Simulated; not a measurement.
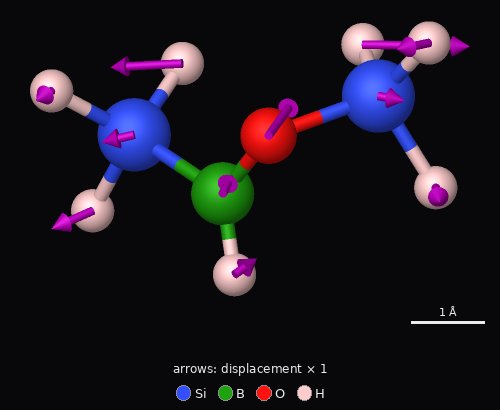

This is a relaxation of BSi2H7O (coarse preliminary run). The starting structure is drawn; purple arrows show the displacements, at their true length. The two geometries are superimposed by the best rigid fit.

Style: ball-and-stick. Shown at a tilt.

The start comes from a force field.

All numbers below come from an electronic-structure code, RKS PBE-D4/def2-SVP.

The input:
```yaml
crystal:
  periodic: [false, false, false]
  atoms:
    - {symbol: Si, position_ang: [-0.480700, 1.787000, 0.210600]}
    - {symbol: B, position_ang: [-0.637800, -0.028400, 0.762900]}
    - {symbol: O, position_ang: [0.553600, -0.801700, 0.966300]}
    - {symbol: Si, position_ang: [0.928900, -1.663400, -0.483800]}
    - {symbol: H, position_ang: [0.114200, 1.895400, -1.140100]}
    - {symbol: H, position_ang: [0.266500, 2.609700, 1.171000]}
    - {symbol: H, position_ang: [-1.857600, 2.398800, 0.123200]}
    - {symbol: H, position_ang: [-1.648300, -0.476700, 1.020500]}
    - {symbol: H, position_ang: [1.059700, -0.722700, -1.557600]}
    - {symbol: H, position_ang: [-0.286000, -2.556200, -0.739900]}
    - {symbol: H, position_ang: [2.052800, -2.498700, -0.312400]}
basis:
  gaussian: {orbitals: def2-SVP}
hamiltonian: {xc: pbe, dispersion: d4}
relax: {f_tol: 0.03, max_steps: 200}
```

Launched with:
```bash
dft run in.yaml --threads 2 --pin off --events-out ev --progress --plain --max-ram 4352MiB
```

Question: Describe the change and its energy.

Answer: The largest move after the best rigid fit is that of H9, 1.55 Å. By element the largest moves are H 1.55 Å, O 1.31 Å, B 0.54 Å, Si 0.47 Å. Near-neighbour distances that change, for instance: Si1–B2 1.904 → 2.042 Å, B2–H8 1.135 → 1.229 Å, Si4–H11 1.411 → 1.499 Å, B2–O3 1.435 → 1.359 Å. Bond angles that change, for instance: B2–O3–Si4 109.3° → 131.3°, O3–Si4–H10 105.0° → 109.9°, O3–Si4–H11 111.5° → 107.4°. Among other motions, groups turn about B2–O3 by about 90°, O3–Si4 by about 65°. The energy falls by 22.9 kcal/mol in 12 geometry steps. The largest force component goes from 3.3 to 0.017 eV/Å.

The run behind this (11 atoms in its input) took 23 s of wall time on 2 threads of Arm Neoverse V2. The host was shared, and the program was a development build.
